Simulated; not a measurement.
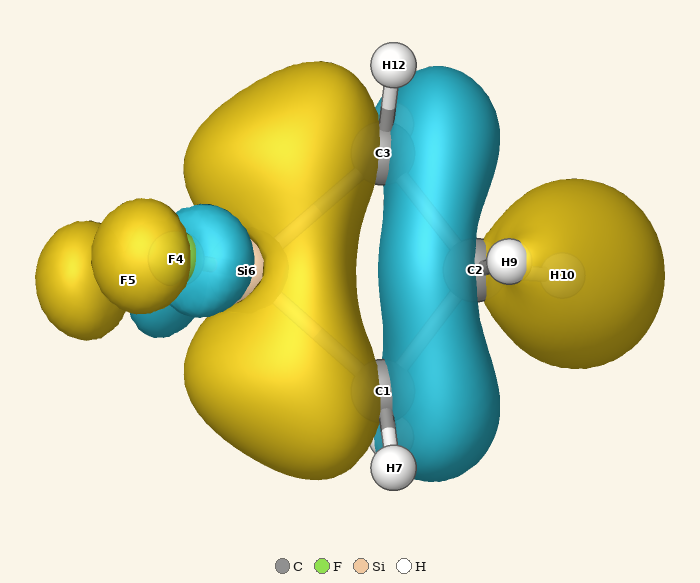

C3H6F2Si (SMILES F[Si]1(F)CCC1). The HOMO−1 at ±0.08 Å⁻³ᐟ² (yellow and cyan are the two phases), seen at a tilt.

Geometry: PBE-D3(BJ)/def2-SVP.

All numbers below come from an electronic-structure code, isolated molecule in a Gaussian basis; Kohn-Sham density functional theory, functional PBE0.

```xyz
12

C    -0.7026   -0.6731    0.1050
C     0.3892   -0.9774    1.1942
C     1.2085    0.3629    1.2504
F    -1.2854    1.9526    1.3380
F    -0.0072    2.0948   -0.9232
Si   -0.2582    1.1282    0.3699
H    -1.7214   -1.0473    0.3199
H    -0.4005   -1.0337   -0.8998
H    -0.0936   -1.1695    2.1734
H     1.0128   -1.8622    0.9539
H     2.1102    0.3273    0.6049
H     1.5119    0.7054    2.2577
```

**Describe this orbital and give its energy.**

Its weight (Hirshfeld) is mainly on C2 (about 20 %), Si6 (about 20 %), C3 (about 15 %), C1 (about 15 %) and H10 (about 10 %). Its energy is −9.09 eV.

Run time: the run behind this (12 atoms in its input) took 8.4 s (wall time) on 2 threads of Intel Xeon. The host was shared, so the time is rough. The program was a development build.
